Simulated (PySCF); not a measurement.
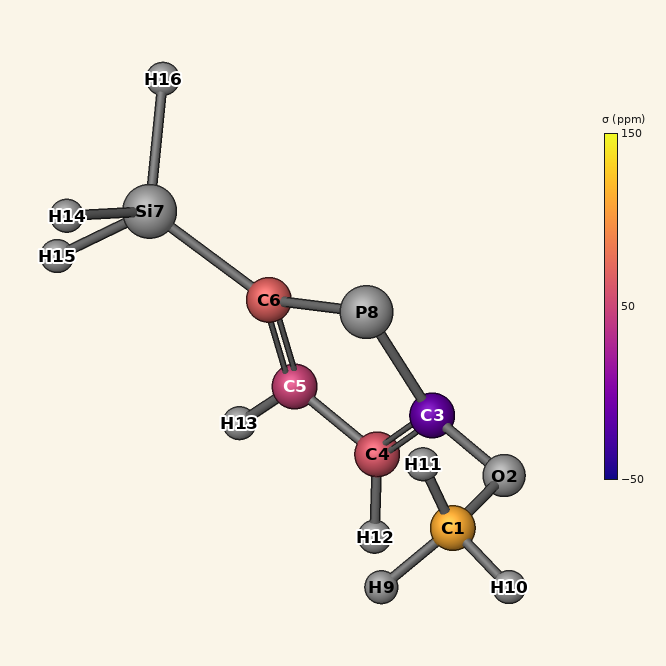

Atoms are coloured by their isotropic NMR shieldings (C only, the others grey). Charge −1, singlet. Geometry: a frame of a GFN2-xTB molecular-dynamics simulation, not a minimum. Level of theory: GIAO PBE0/pcSseg-1 NMR shielding, non-relativistic, gas phase (PySCF 2.14.0).

List the isotropic NMR shieldings of the C atoms.

```csv
atom,σ (ppm)
C1,112.9
C3,−12.3
C4,62.6
C5,49.2
C6,70.0
```

Timing: the PBE0/pcSseg-1 NMR shielding run behind this (16 atoms in its input) needed 34 s of wall time on one thread (processor not recorded).
